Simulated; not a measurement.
# Single-point calculation of BeAs

The run: single-point calculation of BeAs (4 atoms in the cell). Method and program: DFT, PBE, plane waves, PAW, no spin polarisation.

The structure was made by swapping elements on the sites of another compound; it need not be a known phase. Figures and captions count atoms from 1; the log counts them from 0 in places.

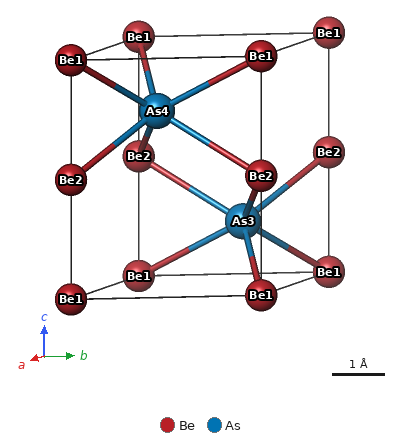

**Figure 1.** The input geometry (ball-and-stick view of the cell of the calculation, seen slightly off an axis; atoms are numbered from 1 in the order of the input).

The input:
```yaml
crystal:
  lattice:
    - [3.73243963, 0.0, 0.0]
    - [-1.866219815, 3.2323875377, 0.0]
    - [0.0, 0.0, 4.668880822]
  atoms:
    - { symbol: Be, position: [0.0, 0.0, 0.0] }
    - { symbol: Be, position: [0.0, 0.0, 0.5] }
    - { symbol: As, position: [0.3333333333, 0.6666666667, 0.25] }
    - { symbol: As, position: [0.6666666667, 0.3333333333, 0.75] }
basis:
  ecutwfc: 420
kpoints:
  mp_grid: { grid: [12, 12, 10] }
hamiltonian:
  xc: pbe
scf:
  occupations: { method: gaussian, width: 0.1 }
  convergence: { dr2_threshold: 1.0e-05 }
output:
  forces: true
  eigenvalues: true
  stress: true
```

Run on 1 thread of Arm Neoverse V1, 112 GiB of memory available, shared host.

Command:
```bash
dft run input.yaml --threads 1 --pin off --max-ram 2560MiB --backend cpu --events-out ev --progress --plain --runs-dir out
```

Log:
```
Warning: scf.convergence.dr2_threshold = 1e-5 eV is looser than this run's default, which is 1e-7 eV or tighter. The error in the forces grows as the threshold's square root, so leave the key out unless less accurate forces are enough
Warning: output.stress: scf.convergence.dr2_threshold = 1e-5 eV is looser than the 4e-10 eV advised for a printed stress (1e-10 eV for each atom of the cell: 4). What an SCF threshold leaves in a stress goes as its square root, and in the free energy as the threshold itself, and one threshold admits the most on a small cell: of the crystals measured, under no hybrid functional and no lock of the moments, on runs that ended without the residual-converged pass, on stresses that held no estimate of that error, the worst erred by over 100 MPa in a component at 1e-7 eV an atom and by under 5 at 1e-10. Set scf.convergence.dr2_threshold to 4e-10 eV or tighter. The threshold is an SCF's pass mark: one that does not reach it within its budget of iterations ends unconverged, or closes short of it on a stop that the run arms, and scf.convergence.dr2_threshold's page says what that costs each kind of run
Engine: dft, aarch64-unknown-linux-gnu
Pseudopotentials: kind: paw
Pseudopotential: Be, paw, valence charge 2, recommended cutoff 420 eV (normal), Be.paw
Pseudopotential: As, paw, valence charge 15, recommended cutoff 420 eV (normal), As.paw
Functional definition: PBE
  parameter kappa = 0.804
  parameter beta = 0.06672455060314922
  exchange = pbe_x(kappa = kappa, mu = beta*pi^2/3)
  correlation = pbe_c(beta = beta)
Crystal: 4 atoms, lattice volume = 56.329 Å³
Basis set: ecut = 420 eV, 1095 PW (Γ), exchange–correlation on 50×50×64 points (8 copies of the dense FFT grid, shifted against one another)
Bands: 21, of which v1, the nominal top of the filled ones, is band 17 counted from 1 (16 counted from 0)
Symmetry: 24 space group operations
Space group: P63/mmc (ITA 194), of the structure as read, at distance tolerance 3.8e-5 Å
k-points: 114 of 1440
Non-local potential: Be, projectors of the file, l = 0: 2, l = 1: 2, l = 2: 1
Non-local potential: As, projectors of the file, l = 0: 2, l = 1: 2, l = 2: 3, l = 3: 1
PAW form: soft (Blöchl's): semilocal exchange-correlation on the pseudo side does not see the compensation charge
PAW one-centre angular grid: Be, 110 points (default); XC on 64 Gauss nodes
PAW one-centre angular grid: As, 590 points (default); XC on 64 Gauss nodes
Initial density: superposition of atomic densities (neutral atoms: chi_scale 0, normalization atom), corrected by the library's trained network
Initial wavefunctions: pseudopotential atomic-orbital guess
Functional: x = pbe(κ = 0.804, μ = 0.2195149727645171), c = pbe(β = 0.06672455060314922)
SCF iter   1: F=—  HF=-9897.426719 eV  |F-HF|=—  |Δ(HF+E_count)|=         —  Δρ=1.90e-3  dr2=2.85e-3  ethr=1.77e-3  ⟨swp⟩=5.2  Hψ=11013  notcnv=0
preconditioner: auto → Kerker (q_TF=auto, 2.508 Å⁻¹)  [metal: Δε(μ)=0.024 eV  Ē_g=9.047 eV  σ=0.100 eV  W_gap=0.13  n_scr=20 (ndim 8)  ℏωp=18.5 eV  f_vac=0.000  D(μ)=1.23/eV (n_scr^D=8)]
SCF iter   2: F=—  HF=-9897.425733 eV  |F-HF|=—  |Δ(HF+E_count)|=   9.86e-4  Δρ=1.21e-3  dr2=1.28e-3  ethr=8.38e-6  ⟨swp⟩=1.1  Hψ=3332  notcnv=0
SCF iter   3: F=—  HF=-9897.425587 eV  |F-HF|=—  |Δ(HF+E_count)|=   1.45e-4  Δρ=2.62e-4  dr2=6.22e-5  ethr=3.77e-6  ⟨swp⟩=3.0  Hψ=4381  notcnv=0
SCF iter   4: F=—  HF=-9897.425487 eV  |F-HF|=—  |Δ(HF+E_count)|=   1.00e-4  Δρ=1.29e-4  dr2=9.92e-6  ethr=2.94e-8  ⟨swp⟩=3.4  Hψ=11545  notcnv=0
iter 5 did not close the SCF: its close was put off for the readings that it lacked (scf_convergence_deferred on its scf_iter line)
SCF iter   5: F=-9897.425473 eV  HF=-9897.425476 eV  |F-HF|=2.74e-6  |Δ(HF+E_count)|=   1.12e-5  Δρ=4.67e-5  dr2=1.52e-6  ethr=2.92e-8  ⟨swp⟩=2.0  Hψ=4331  notcnv=0
SCF iter   6: F=-9897.425475 eV  HF=-9897.425475 eV  |F-HF|=5.63e-8  |Δ(HF+E_count)|=   1.13e-6  Δρ=1.00e-5  dr2=5.39e-8  ethr=4.48e-9  ⟨swp⟩=1.8  Hψ=7482  notcnv=0
SCF 1 converged in 6 iterations: F = -9897.425475 eV  dr2 = 5.39e-8
  greatest PAW one-centre occupation: 0.999 electrons in one spin orbital (limit 2), on the As atom at site 3 (counted from 0), in its partial waves of l = 2
SCF converged after 6 iterations
Free energy (F): -9897.425475 eV
Harris-Foulkes:  -9897.425475 eV  (|F-HF|=5.63e-8)
Internal energy: -9897.419344 eV  (E = F + TS)
E sigma→0 (E₀):  -9897.422409 eV
Entropy (-TS):   -0.006131 eV (-1.533 meV/atom)
Fermi energy:    10.488901 eV
--- Per-component energies (eV) ---
  E_band       = -436.261157
  E_kinetic    = 245.418283
  E_local      = -3406.143020  (includes V_loc(G=0)·N_el)
  E_nonlocal   = -1332.731075
  E_hartree    = 1897.503116
  E_xc         = -197.724053
  E_vxc        = -199.902822  (∫ρ·V_xc dr)
  E_paw        = -3788.821896  (= ΣΔE_a)
  E_vpaw       = 462.082090  (= ΣTr[D̂ρ^β])
  E_aug_tail   = 0.000014  (compensation charges beyond the density's cutoff)
  E_ewald      = -3314.920712
  E_smearing   = -0.006131  (= −TS)
  E_closure    = 0.000000  (closes the sum)
  Σ components = -9897.425475   (vs F -9897.425475, Δ=0.00e0)
--- Forces (eV/Å), atoms counted from 1 ---
  atom   1  Be    -0.00000000    -0.00000000     0.00000000
  atom   2  Be    -0.00000000     0.00000000     0.00000000
  atom   3  As    -0.00000000     0.00000000     0.00000000
  atom   4  As    -0.00000000    -0.00000000    -0.00000000
  max |Σ_I F_I| component: 6.94e-18 eV/Å
--- Stress (GPa, compression-positive) ---
       -0.009722       0.000000      -0.000000
       -0.000000      -0.009722      -0.000000
       -0.000000      -0.000000       0.022653
  P = ⅓ Tr σ = 0.0011 GPa (0.011 kbar)
--- Band table (eV; the first three rows and the last of 114) ---
  k-point 0: bands = ["-25.1684", "-25.1673", "-25.1673", "-25.1621", "-25.1501", "-25.1501", "-25.1306", "-25.1306", "-25.1294", "-25.1294", "-3.5577", "0.7288", "4.7314", "9.3067", "9.3067", "9.6651", "9.6651", "11.7774", "13.1139", "14.1286", "15.8504"]
  k-point 1: bands = ["-25.1683", "-25.1671", "-25.1671", "-25.1623", "-25.1507", "-25.1507", "-25.1305", "-25.1305", "-25.1292", "-25.1292", "-3.4988", "0.4645", "5.0821", "9.3444", "9.3444", "9.6939", "9.6939", "11.8277", "13.0233", "13.9354", "15.5647"]
  k-point 2: bands = ["-25.1678", "-25.1662", "-25.1662", "-25.1627", "-25.1525", "-25.1525", "-25.1300", "-25.1300", "-25.1287", "-25.1287", "-3.3224", "-0.1397", "5.9413", "9.4513", "9.4513", "9.7702", "9.7702", "11.9741", "12.6258", "13.5683", "14.9842"]
  k-point 113: bands = ["-25.1674", "-25.1674", "-25.1598", "-25.1598", "-25.1555", "-25.1555", "-25.1282", "-25.1282", "-25.1277", "-25.1277", "-0.1862", "-0.1862", "4.5808", "4.5808", "4.6127", "4.6127", "12.9617", "12.9617", "15.7993", "15.7993", "16.4712"]
```

Key numbers:

| quantity | value |
| --- | --- |
| outcome | converged |
| space group (tolerance 0.01 Å) | P6₃/mmc (194) |
| electrons treated | 34 |
| free energy | −9897.4255 eV |
| Fermi energy | 10.489 eV |
| gap on the k-point mesh | none (metallic) |
| pressure | 0.00 GPa |
| largest force (length of the vector) | under 0.001 eV/Å |
| wall time | 9.4 s |
| peak memory | 0.37 GiB |

Notes:

Settings chosen away from the usual ones: scf.convergence.dr2_threshold set to 1e-05. These settings are looser than, or depart from, a standard set-up, so the numbers are not reference values for this system. The program warns: the SCF threshold is loose for the printed forces; the SCF threshold is looser than advised for the printed stress.
